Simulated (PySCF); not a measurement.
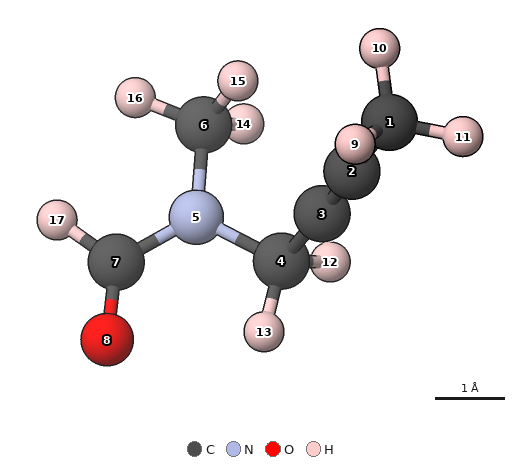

**Figure 1.** The input geometry (ball-and-stick view, seen at an oblique angle; atoms are numbered from 1 in the order of the input). Bond lengths as drawn: C–C 1.20 to 1.45 Å, C–H 1.09 to 1.11 Å, C–N 1.34 to 1.45 Å and C–O 1.21 Å.

**NMR shielding calculation of C6H9NO**

The run: NMR shielding calculation of C6H9NO, SMILES CC#CCN(C)C=O. Method and program: GIAO B3LYP/STO-3G NMR shielding, non-relativistic, gas phase (PySCF 2.14.0).

The run did not end well. The geometry comes from this level: GFN2-xTB.

**Input**
```
{"job": {"kind": "nmr", "xc": "B3LYP", "basis": "STO-3G", "pop": false, "scf": {"guess": "1e", "max_cycle": 66}}, "charge": 0, "multiplicity": 1}
C      3.282845    -0.280506     0.391206
C      1.923561    -0.069754    -0.054549
C      0.807396     0.103423    -0.456128
C     -0.574237     0.292765    -0.863538
N     -1.492975    -0.003647     0.223688
C     -1.419402     0.845788     1.381579
C     -2.325288    -1.051054     0.126087
O     -2.419096    -1.786514    -0.827912
H      3.531357    -1.339993     0.338563
H      3.396120     0.058608     1.420848
H      3.971491     0.276900    -0.242740
H     -0.725276     1.327523    -1.197383
H     -0.818813    -0.393425    -1.680627
H     -1.705999     1.869425     1.122784
H     -0.398749     0.859350     1.771469
H     -2.092120     0.476548     2.153123
H     -2.947814    -1.173407     1.033082
```

The first line tells a small driver script what to run in PySCF; the rest is the geometry in Å.

Launch command:
```bash
OMP_NUM_THREADS=1 python <driver script> task.json out
```

**What the program printed**
```
final grid: 137800 points
cycle   1  E = -281.5290522999  dE =  2.501e+01  |g| = 4.866e+00  |ddm| = 2.612e+01
cycle   2  E = -294.3784769853  dE = -1.285e+01  |g| = 3.018e+00  |ddm| = 2.805e+01
cycle   3  E = -311.0751920139  dE = -1.670e+01  |g| = 6.906e+00  |ddm| = 2.550e+01
cycle   4  E = -297.0704933465  dE =  1.400e+01  |g| = 7.108e+00  |ddm| = 7.982e+00
cycle   5  E = -302.7547987626  dE = -5.684e+00  |g| = 7.236e+00  |ddm| = 2.548e+00
cycle   6  E = -299.2728569695  dE =  3.482e+00  |g| = 7.557e+00  |ddm| = 1.768e+00
cycle   7  E = -298.6574772567  dE =  6.154e-01  |g| = 7.464e+00  |ddm| = 7.016e-01
cycle   8  E = -299.7989993047  dE = -1.142e+00  |g| = 7.625e+00  |ddm| = 6.012e-01
cycle   9  E = -298.2979291600  dE =  1.501e+00  |g| = 7.401e+00  |ddm| = 9.597e-01
cycle  10  E = -273.3658950406  dE =  2.493e+01  |g| = 6.498e+00  |ddm| = 9.156e+00
[... 46 cycles left out ...]
cycle  57  E = -265.8026446399  dE =  1.850e+01  |g| = 4.072e+00  |ddm| = 3.087e+01
cycle  58  E = -275.0623339960  dE = -9.260e+00  |g| = 5.300e+00  |ddm| = 6.330e+00
cycle  59  E = -274.9426138625  dE =  1.197e-01  |g| = 5.272e+00  |ddm| = 7.751e-02
cycle  60  E = -274.9036927879  dE =  3.892e-02  |g| = 5.268e+00  |ddm| = 2.046e-02
cycle  61  E = -274.7459486785  dE =  1.577e-01  |g| = 5.270e+00  |ddm| = 1.178e-01
cycle  62  E = -275.1547187107  dE = -4.088e-01  |g| = 5.360e+00  |ddm| = 1.772e-01
cycle  63  E = -279.7359620607  dE = -4.581e+00  |g| = 5.116e+00  |ddm| = 2.424e+00
cycle  64  E = -275.4277197211  dE =  4.308e+00  |g| = 5.475e+00  |ddm| = 2.384e+00
cycle  65  E = -284.1375485928  dE = -8.710e+00  |g| = 2.321e+00  |ddm| = 3.035e+01
cycle  66  E = -266.8749979449  dE =  1.726e+01  |g| = 4.713e+00  |ddm| = 3.083e+01
SCF not converged, last energy = -266.8749979449
```

**Outcome**

| quantity | value |
| --- | --- |
| outcome | not converged |
| total energy | −266.874998 hartree |
| HOMO | 15.75 eV |
| LUMO | 19.02 eV |
| dipole moment | 347.25 D |
| hardware | 1 CPU thread, shared host |
| wall time | 12 s |
| peak memory | 0.4 GiB |

**Diagnosis**

Some settings of this run were drawn to be unusual or wrong. The run did not converge. At least one of its steps failed, so the values that rest on that step are not results.

Hardware: one thread of Intel Xeon 6975P-C. The machine was shared with other jobs.
